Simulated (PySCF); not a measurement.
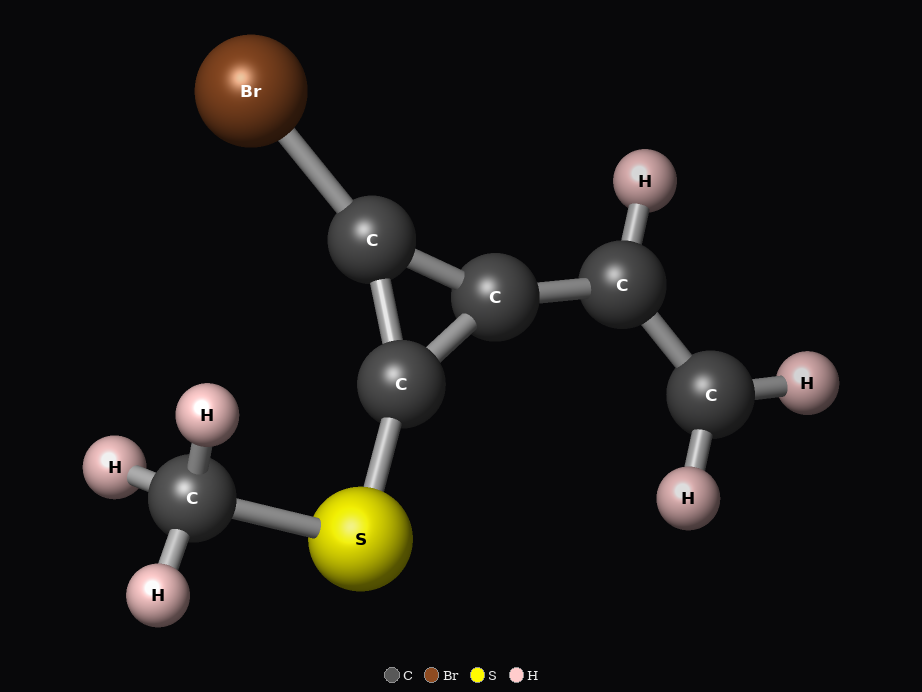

Charge +1, singlet. The computed structure is the end point of a GFN2-xTB optimisation. No frequency run is at hand to confirm it as a minimum. Method: CAM-B3LYP/def2-SVPD, gas phase (PySCF 2.14.0). Excitations: vertical, linear response.

**Give the lowest vertical singlet excitation at this level.**

4.90 eV.

**Estimate the HOMO–LUMO gap.**

7.36 eV.

**What is the mean static polarisability?**

112.4 bohr³.

**Give the HOMO energy (Kohn–Sham orbital) at this level.**

−13.04 eV.

The geometry is semi-empirical. Around Br such bond lengths and angles can be off by a tenth of an ångström or more and by several degrees, and values that hang on the shape move with them.

The TDDFT CAM-B3LYP/def2-SVPD run behind this (14 atoms in its input) took 2.5 min (wall time) on one thread of AMD EPYC, with a peak memory of 1.1 GiB. The host was shared with other jobs.
